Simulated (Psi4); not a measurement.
# GeH2 (SMILES [GeH2]): a chain of runs

We compute a structure relaxation (r2SCAN-D4/def2-SVP), then the harmonic vibrations of GeH2. 

The results are computed with Psi4 1.11.

### Step 1. The system as given

GeH2: 3 atoms, total charge 0, spin state singlet. SMILES: `[GeH2]`. Geometry: relaxed at PBE0-D4/def2-TZVP. The run starts from this shape.

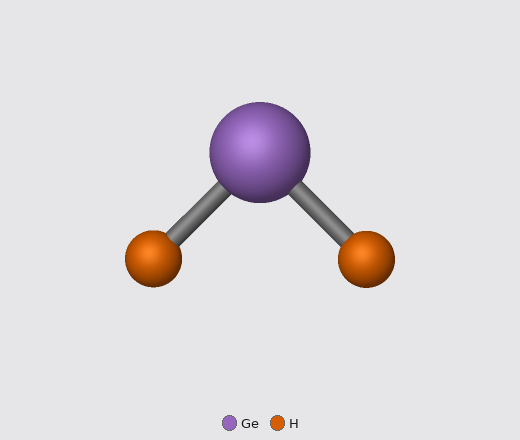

Viewed from a chosen angle; germanium purple, hydrogen orange.

### Step 2. A geometry optimisation at r2SCAN-D4/def2-SVP (density fitting) (run 1)

Input file job.in:

```
memory 1.6 GB

molecule molecule1 {
  Ge    -0.570100     0.405100    -0.263700
  H      0.783000     0.743600     0.509000
  H     -0.212900    -1.148700    -0.245300
  units angstrom
}

set basis def2-SVP
set reference rks
set geom_maxiter 60

result, w = optimize("r2scan-d4", return_wfn=True)
```

Launch:

```
psi4 -i job.in -o job.out -n 1
```

job.out:

```text
Psi4 1.11 release

gradient() will perform analytic gradient computation.

   => Loading Basis Set <=

    Name: DEF2-SVP
    Role: ORBITAL
    Keyword: BASIS

   => R2SCAN-D4(BJ,EEQ)ATM: Empirical Dispersion <=

        a1 =       0.515592
        a2 =       5.773429
       alp =      16.000000
        s6 =       1.000000
        s8 =       0.601875
        s9 =       1.000000
        ga =       3.000000
        gc =       2.000000
        wf =       6.000000

         ---------------------------------------------------------
                                   SCF
                              RKS Reference
                        1 Threads,   1525 MiB Core
         ---------------------------------------------------------

  ==> Geometry <==

    Molecular point group: cs
    Full point group: Cs

    Geometry (in Angstrom), charge = 0, multiplicity = 1:

       Center              X                  Y                   Z               Mass
    ------------   -----------------  -----------------  -----------------  -----------------
         GE          -0.024958252672     0.016208590655     0.000000000000    73.921177761000
         H            1.532865847906     0.356372112592     0.000000000000     1.007825032230
         H            0.297752933533    -1.545227392759     0.000000000000     1.007825032230

  Running in cs symmetry.

  Rotational constants: A =      6.83497  B =      6.50645  C =      3.33333 [cm^-1]
  Rotational constants: A = 204907.26324  B = 195058.57099  C =  99930.83042 [MHz]
  Nuclear repulsion =   21.473702028079785

  Charge       = 0
  Multiplicity = 1
  Electrons    = 34
  Nalpha       = 17
  Nbeta        = 17

  ==> Algorithm <==

  SCF Algorithm Type is DF.
  DIIS enabled.
  MOM disabled.
  Fractional occupation disabled.
  Guess Type is SAD.
  Energy threshold   = 1.00e-08
  Density threshold  = 1.00e-08
  Integral threshold = 1.00e-12

  ==> Primary Basis <==

  Basis Set: DEF2-SVP
    Blend: DEF2-SVP
    Number of shells: 18
    Number of basis functions: 42
    Number of Cartesian functions: 45
    Spherical Harmonics?: true
    Max angular momentum: 2

  ==> DFT Potential <==

   => LibXC <=

    Version 7.1.2

   => Composite Functional: R2SCAN-D4BJEEQATM <=

    r2SCAN Meta-GGA XC Functional  (0.1021/acs.jpclett.0c02405)

    Deriv               =              1
    GGA                 =           TRUE
    Meta                =           TRUE

    Exchange Hybrid     =          FALSE
    MP2 Hybrid          =          FALSE

   => Exchange Functionals <=

    1.0000   XC_MGGA_X_R2SCAN

   => Correlation Functionals <=

    1.0000   XC_MGGA_C_R2SCAN

   => LibXC Density Thresholds  <==

    XC_MGGA_C_R2SCAN:  1.00E-15
    XC_MGGA_X_R2SCAN:  1.00E-11

   => Molecular Quadrature <=

    Radial Scheme          =       TREUTLER
    Pruning Scheme         =           NONE
    Nuclear Scheme         =       TREUTLER

    Blocking Scheme        =         OCTREE
    BS radius alpha        =              1
    Pruning alpha          =              1
    Radial Points          =             75
    Spherical Points       =            302
    Total Points           =          65177
    Total Blocks           =            542
    Max Points             =            256
    Max Functions          =             42
    Weights Tolerance      =       1.00E-15

   => Loading Basis Set <=

    Name: (DEF2-SVP AUX)
    Role: JKFIT
    Keyword: DF_BASIS_SCF

  ==> Integral Setup <==

  DFHelper Memory: AOs need 0.005 GiB; user supplied 0.945 GiB.
  SCF_SUBTYPE=INCORE selected. In-core MEM_DF algorithm will be used.
  Using in-core AOs.

  ==> MemDFJK: Density-Fitted J/K Matrices <==

    J tasked:                   Yes
    K tasked:                    No
    wK tasked:                   No
    Memory [MiB]:               967
    Algorithm:                 Core
    Schwarz Cutoff:           1E-12
    Mask sparsity (%):       0.0000
    Fitting Condition:        1E-10

   => Auxiliary Basis Set <=

  Basis Set: (DEF2-SVP AUX)
    Blend: DEF2-UNIVERSAL-JKFIT
    Number of shells: 72
    Number of basis functions: 302
    Number of Cartesian functions: 411
    Spherical Harmonics?: true
    Max angular momentum: 5

  Cached 100.0% of DFT collocation blocks in 0.172 [GiB].

  Minimum eigenvalue in the overlap matrix is 2.4030358631E-02.
  Reciprocal condition number of the overlap matrix is 6.7760495184E-03.
    Using symmetric orthogonalization.

  ==> Pre-Iterations <==

  SCF Guess: Superposition of Atomic Densities via on-the-fly atomic UHF (no occupation information).

   -------------------------
    Irrep   Nso     Nmo
   -------------------------
     A'        30      30
     A"        12      12
   -------------------------
    Total      42      42
   -------------------------

  ==> Iterations <==

                           Total Energy        Delta E     RMS |[F,P]|

   @DF-RKS iter SAD: -2074.52465467347974   -2.07452e+03   0.00000e+00
   @DF-RKS iter   1: -2076.57286723532252   -2.04821e+00   7.27107e-02 DIIS/ADIIS
   @DF-RKS iter   2: -2073.63316035244998    2.93971e+00   1.58736e-01 ADIIS
   @DF-RKS iter   3: -2077.75845085026413   -4.12529e+00   2.35459e-02 DIIS/ADIIS
   @DF-RKS iter   4: -2077.86065248433670   -1.02202e-01   5.50001e-03 DIIS/ADIIS
   @DF-RKS iter   5: -2077.86840598935851   -7.75351e-03   8.73867e-04 DIIS/ADIIS
   @DF-RKS iter   6: -2077.86874179052757   -3.35801e-04   3.99079e-05 DIIS
   @DF-RKS iter   7: -2077.86874242906379   -6.38536e-07   2.76868e-06 DIIS
   @DF-RKS iter   8: -2077.86874243600641   -6.94263e-09   2.28492e-07 DIIS
   @DF-RKS iter   9: -2077.86874243605052   -4.41105e-11   3.04948e-08 DIIS
   @DF-RKS iter  10: -2077.86874243605280   -2.27374e-12   1.25101e-08 DIIS
   @DF-RKS iter  11: -2077.86874243605143    1.36424e-12   9.95276e-10 DIIS
  Energy and wave function converged.
[... 27 lines left out ...]
    Final Occupation by Irrep:
[... 5 lines left out ...]
  @DF-RKS Final Energy: -2077.86874243605143
[... 3 lines left out ...]
    Nuclear Repulsion Energy =             21.4737020280797850
    One-Electron Energy =               -2938.0132315731439121
    Two-Electron Energy =                 918.3878421969966439
    DFT Exchange-Correlation Energy =     -79.7168754890777080
    Empirical Dispersion Energy =          -0.0001795989063780
    VV10 Nonlocal Energy =                  0.0000000000000000
    Total Energy =                      -2077.8687424360514342
[... 14 lines left out ...]
 Dipole X            :         -1.9404554            1.9501117            0.0096564
 Dipole Y            :          1.2600964           -1.2664574           -0.0063610
 Dipole Z            :          0.0000000            0.0000000            0.0000000
[... 101 lines left out ...]
    Weights Tolerance      =       1.00E-15
[... 39 lines left out ...]
	                                 ==> Convergence Check <==
[... 1 line left out ...]
	Measures of convergence in internal coordinates in au.
[... 4 lines left out ...]
	   Step    Total Energy     Delta E     Max Force     RMS Force      Max Disp      RMS Disp   ~
[... 1 line left out ...]
	  Convergence Criteria     1.00e-06 *    3.00e-04 *             o    1.20e-03 *             o~
[... 138 lines left out ...]
    Weights Tolerance      =       1.00E-15
[... 63 lines left out ...]
                           Total Energy        Delta E     RMS |[F,P]|
[... 1 line left out ...]
   @DF-RKS iter   0: -2077.86894879736201   -2.07787e+03   7.69478e-05
   @DF-RKS iter   1: -2077.86874485106182    2.03946e-04   6.12166e-06 DIIS
   @DF-RKS iter   2: -2077.86874487125260   -2.01908e-08   3.55667e-06 DIIS
   @DF-RKS iter   3: -2077.86874488312424   -1.18716e-08   7.46307e-07 DIIS
   @DF-RKS iter   4: -2077.86874488363628   -5.12046e-10   1.07969e-07 DIIS
   @DF-RKS iter   5: -2077.86874488364401   -7.73070e-12   6.76724e-08 DIIS
   @DF-RKS iter   6: -2077.86874488364538   -1.36424e-12   4.07432e-09 DIIS
  Energy and wave function converged.
[... 27 lines left out ...]
    Final Occupation by Irrep:
[... 5 lines left out ...]
  @DF-RKS Final Energy: -2077.86874488364538

   => Energetics <=

    Nuclear Repulsion Energy =             21.4843932216604543
    One-Electron Energy =               -2938.0358848179503184
    Two-Electron Energy =                 918.4001217539847630
    DFT Exchange-Correlation Energy =     -79.7171954497544277
    Empirical Dispersion Energy =          -0.0001795915860593
    VV10 Nonlocal Energy =                  0.0000000000000000
    Total Energy =                      -2077.8687448836453768

Computation Completed

Properties will be evaluated at   0.000000,   0.000000,   0.000000 [a0]

Properties computed using the SCF density matrix

 Multipole Moments:

 ------------------------------------------------------------------------------------
     Multipole            Electronic (a.u.)      Nuclear  (a.u.)        Total (a.u.)
 ------------------------------------------------------------------------------------

 L = 1.  Multiply by 2.5417464519 to convert [e a0] to [Debye]
 Dipole X            :         -1.9439661            1.9529945            0.0090283
 Dipole Y            :          1.2626025           -1.2684613           -0.0058588
 Dipole Z            :          0.0000000            0.0000000            0.0000000
 Magnitude           :                                                    0.0107627

 ------------------------------------------------------------------------------------

	total time  =          4 seconds =       0.07 minutes

         ------------------------------------------------------------
                                   SCF GRAD
         ------------------------------------------------------------

  ==> Geometry <==

    Molecular point group: cs
    Full point group: Cs

    Geometry (in Angstrom), charge = 0, multiplicity = 1:

       Center              X                  Y                   Z               Mass
    ------------   -----------------  -----------------  -----------------  -----------------
         GE          -0.024995146701     0.016234237809     0.000000000000    73.921177761000
         H            1.532708475966     0.353138346738     0.000000000000     1.007825032230
         H            0.300616380417    -1.543874774730     0.000000000000     1.007825032230

  Nuclear repulsion =   21.484393221660454

  ==> Basis Set <==

  Basis Set: DEF2-SVP
    Blend: DEF2-SVP
    Number of shells: 18
    Number of basis functions: 42
    Number of Cartesian functions: 45
    Spherical Harmonics?: true
    Max angular momentum: 2

  ==> DFJKGrad: Density-Fitted SCF Gradients <==

    Gradient:                    1
    J tasked:                  Yes
    K tasked:                   No
    wK tasked:                  No
    Integrals threads:           1
    Memory [MiB]:             1144
    Schwarz Cutoff:          1E-12
    Fitting Condition:       1E-10

   => Auxiliary Basis Set <=

  Basis Set: (DEF2-SVP AUX)
    Blend: DEF2-UNIVERSAL-JKFIT
    Number of shells: 72
    Number of basis functions: 302
    Number of Cartesian functions: 411
    Spherical Harmonics?: true
    Max angular momentum: 5

  ==> DFT Potential <==

   => LibXC <=

    Version 7.1.2

   => Composite Functional: R2SCAN-D4BJEEQATM <=

    r2SCAN Meta-GGA XC Functional  (0.1021/acs.jpclett.0c02405)

    Deriv               =              1
    GGA                 =           TRUE
    Meta                =           TRUE

    Exchange Hybrid     =          FALSE
    MP2 Hybrid          =          FALSE

   => Exchange Functionals <=

    1.0000   XC_MGGA_X_R2SCAN

   => Correlation Functionals <=

    1.0000   XC_MGGA_C_R2SCAN

   => LibXC Density Thresholds  <==

    XC_MGGA_C_R2SCAN:  1.00E-15
    XC_MGGA_X_R2SCAN:  1.00E-11

   => Molecular Quadrature <=

    Radial Scheme          =       TREUTLER
    Pruning Scheme         =           NONE
    Nuclear Scheme         =       TREUTLER

    Blocking Scheme        =         OCTREE
    BS radius alpha        =              1
    Pruning alpha          =              1
    Radial Points          =             75
    Spherical Points       =            302
    Total Points           =          65177
    Total Blocks           =            543
    Max Points             =            256
    Max Functions          =             42
    Weights Tolerance      =       1.00E-15

  -Total Gradient:
     Atom            X                  Y                   Z
    ------   -----------------  -----------------  -----------------
       1       -0.000076524865     0.000050987412     0.000000000000
       2       -0.000152918666     0.000075917433     0.000000000000
       3       -0.000131198171     0.000107347665     0.000000000000

	total time  =          1 seconds =       0.02 minutes

    			-----------------------------------------

    			 OPTKING 3.0: for geometry optimizations

    			        with contributions from

    			-----------------------------------------

	                            ===> Fragment 1 <==

	 Z (Atomic Numbers)          Masses                          Geom
	      32.000000            73.921178         -0.04723398  0.03067826  0.00000000
	       1.000000             1.007825          2.89639925  0.66733476  0.00000000
	       1.000000             1.007825          0.56808263 -2.91750050  0.00000000

	 - Coordinate -           - BOHR/RAD -       - ANG/DEG -
	 R(1,2)           =         3.011695           1.593720
	 R(1,3)           =         3.011706           1.593726
	 B(2,1,3)         =         1.578041          90.415087

	        --- Internal Coordinate Step in ANG or DEG, aJ/ANG or AJ/DEG ---
	-------------------------------------------------------------------------------
	           Coordinate      Previous         Force          Change          New
	           ----------      --------        ------          ------        ------
	               R(1,2)       1.59372        0.00027        0.00012       1.59384
	               R(1,3)       1.59373        0.00025        0.00012       1.59384
	             B(2,1,3)      90.41509       -0.00000       -0.00627      90.40882
	-------------------------------------------------------------------------------

	                                 ==> Convergence Check <==

	Measures of convergence in internal coordinates in au.

	Criteria marked as inactive (o), active & met (*), and active & unmet ( ).

	----------------------------------------------------------------------------------------------
	   Step    Total Energy     Delta E     Max Force     RMS Force      Max Disp      RMS Disp
	----------------------------------------------------------------------------------------------
	  Convergence Criteria     1.00e-06 *    3.00e-04 *             o    1.20e-03 *             o
	----------------------------------------------------------------------------------------------
	     2   -2077.86874488   -2.45e-06      3.24e-05 *    2.72e-05 o    2.33e-04 *    1.96e-04 o  ~
	----------------------------------------------------------------------------------------------

Next Geometry in Ang
	Fragment 1 (Ang)

	   Ge  -0.0250782661   0.0162859066   0.0000000000
	    H   1.5327639955   0.3531322351   0.0000000000
	    H   0.3006439803  -1.5439203319   0.0000000000

    Final optimized geometry and variables:
    Molecular point group: cs
    Full point group: Cs

    Geometry (in Angstrom), charge = 0, multiplicity = 1:

    GE          -0.024995146701     0.016234237809     0.000000000000
    H            1.532708475966     0.353138346738     0.000000000000
    H            0.300616380417    -1.543874774730     0.000000000000

    Psi4 run time: 0:00:16.48
```

The script printed:

```text
Optimizer: Optimization complete!
```

It took 20 s on 1 thread of Intel Xeon at 2.50GHz (Skylake/Cascade Lake), shared host; peak memory 0.41 GiB.

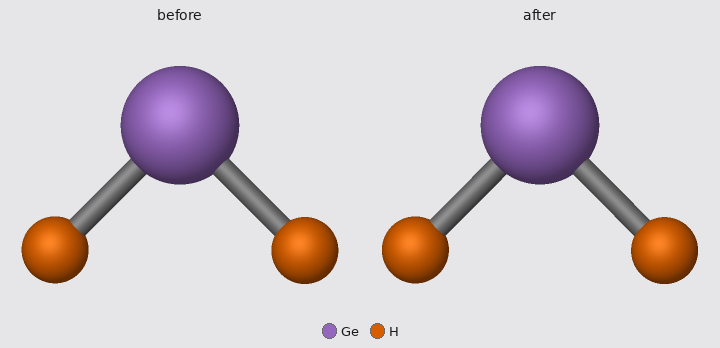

Before and after, at one scale.

After the run. Bond lengths: Ge1–H2 1.594 Å, Ge1–H3 1.594 Å. Angles: H2–Ge1–H3 90.4°.

### Step 3. Vibrational wavenumbers at r2SCAN-D4/def2-SVP (density fitting) (run 2)

Input file geh2.inp:

```
memory 1600 mb

molecule geom {
  0 1
  Ge
  H 1 R2
  H 1 R3 2 A3

  R2 = 1.59372
  R3 = 1.593727
  A3 = 90.41507
  units angstrom
}

set basis def2-SVP
set t 900.0
set rotational_symmetry_number 2

e_tot, wfn = freq('r2scan-d4', return_wfn=True)
```

Launch:

```
psi4 -i geh2.inp -o geh2.out -n 1
```

geh2.out (excerpt; [...] marks lines left out):

```text
[...]
  Running in cs symmetry.
[...]
  Nuclear repulsion =   21.484390641250066
[...]
  Multiplicity = 1
[...]
  Nalpha       = 17
  Nbeta        = 17
[...]
    Number of basis functions: 42
[...]
   @DF-RKS iter   1: -2076.57305027636767   -2.04770e+00   7.27106e-02 DIIS/ADIIS
[...]
  Running in c1 symmetry.
[...]
   @DF-RKS iter  10: -2077.86874488474268   -9.09495e-13   1.26739e-09 DIIS
[...]
    Orbital Energies [Eh]
    ---------------------
    Doubly Occupied:
       1A   -398.111783     2A    -49.581538     3A    -44.086345
       4A    -44.082658     5A    -44.081887     6A     -6.164140
       7A     -4.327317     8A     -4.313338     9A     -4.310167
      10A     -1.134598    11A     -1.131119    12A     -1.128655
      13A     -1.120516    14A     -1.118035    15A     -0.487982
      16A     -0.289921    17A     -0.224196
[...]
  @DF-RKS Final Energy: -2077.86874488474268
   => Energetics <=
    Nuclear Repulsion Energy =             21.4843757945514540
    One-Electron Energy =               -2938.0358495062091606
    Two-Electron Energy =                 918.4001034238199281
    DFT Exchange-Correlation Energy =     -79.7171950052971425
    Empirical Dispersion Energy =          -0.0001795916075903
    VV10 Nonlocal Energy =                  0.0000000000000000
    Total Energy =                      -2077.8687448847426822
[...]
  -Total Gradient:
     Atom            X                  Y                   Z
    ------   -----------------  -----------------  -----------------
       1        0.000066458624     0.000064122796    -0.000000002184
       2        0.000106592445     0.000133238554     0.000000032067
       3        0.000132145584     0.000105605701    -0.000000029911
[...]
  ==> Harmonic Vibrational Analysis <==
[...]
  Freq [cm^-1]                 941.3689           1927.1616           1939.0934
[...]
  IR activ [km/mol]            61.0413             303.4836            343.3474
[...]
  Total E_0, Enthalpy at 0 [K]                                                        -2077.85779231 [Eh]
[...]
  Total H, Enthalpy at  900.00 [K]                                                    -2077.84432817 [Eh]
[...]
  Total G, Gibbs energy at  900.00 [K]                                                -2077.93536269 [Eh]
[...]
```

Wall time 88 s (1 thread of Intel Xeon at 2.50GHz (Skylake/Cascade Lake), shared host); peak memory 0.45 GiB.

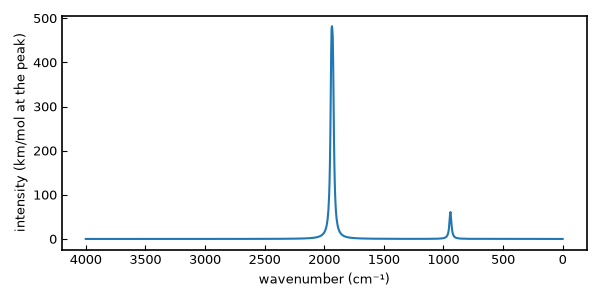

Harmonic infrared spectrum, unscaled, lines broadened by 10 cm⁻¹.

### Step 4. Summary of results

| quantity | value |
| --- | --- |
| run 1, r2SCAN-D4/def2-SVP: total energy at the end | -2077.86874 Eh |
| run 1, r2SCAN-D4/def2-SVP: dipole moment | 0.03 D |
| run 1, r2SCAN-D4/def2-SVP: HOMO energy | -6.10 eV |
| run 1, r2SCAN-D4/def2-SVP: LUMO energy | -3.74 eV |
| run 1, r2SCAN-D4/def2-SVP: HOMO–LUMO gap | 2.36 eV |
| run 1, r2SCAN-D4/def2-SVP: dispersion energy | -0.47 kJ/mol |
| run 2, r2SCAN-D4/def2-SVP: lowest harmonic wavenumber | 941 cm⁻¹ |
| run 2, r2SCAN-D4/def2-SVP: highest harmonic wavenumber | 1939 cm⁻¹ |
| run 2, r2SCAN-D4/def2-SVP: zero-point energy | 28.8 kJ/mol |
| run 2, r2SCAN-D4/def2-SVP: ideal-gas entropy at 900 K (symmetry number 2 as used) | 63.5 cal/(mol K) |

What this shows: The optimisation (run 1, r2SCAN-D4/def2-SVP) took 2 steps and changed the energy by -0.000 eV. All 3 modes (run 2, r2SCAN-D4/def2-SVP) are real, so the shape is a minimum at this level.
